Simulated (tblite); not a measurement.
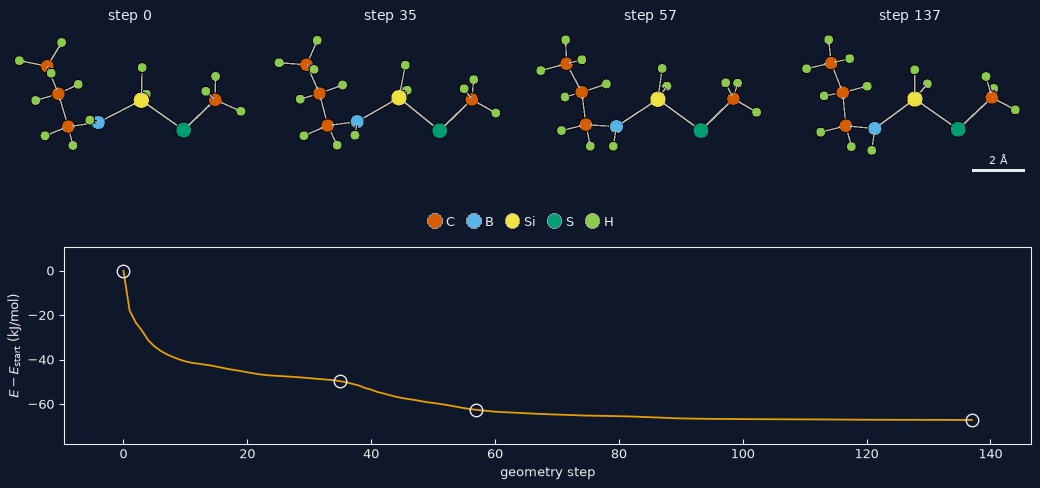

Frames of a relaxation of C4H13BSSi, marked on the history of the run. Style: ball-and-stick. Shown at a tilt.

Computed with tblite 0.8.0, GFN2-xTB geometry optimisation, gas phase. 

Q: What happens along the run?

A: The atom that moves furthest after the best rigid fit is an H atom (1.22 Å). By element the largest moves are H 1.22 Å, Si 0.57 Å, S 0.51 Å, C 0.33 Å, B 0.29 Å. Some distances before and after: B–H 1.212 → 1.174 Å, C–H 1.122 → 1.095 Å, S–Si 2.142 → 2.167 Å, C–H 1.107 → 1.085 Å. Bond angles that change, for instance: B–C–H 114.8° → 104.3°, B–Si–H 107.2° → 117.2°, H–Si–H 111.0° → 103.0°. Groups turn about C–C by about 55°, S–Si by about 40°. The energy falls by 67.1 kJ/mol in 137 geometry steps. From step 0 to 35: an H atom moves most (0.62 Å), energy −49.7 kJ/mol. From step 35 to 57: an H atom moves most (0.57 Å), energy −12.9 kJ/mol. From step 57 to 137: an H atom moves most (0.45 Å), energy −4.54 kJ/mol.

Run time: the GFN2-xTB geometry optimisation behind this (20 atoms in its input) took 2 s on one thread of Arm Neoverse N1, with a peak memory of 0.18 GiB. The host was shared with other jobs.
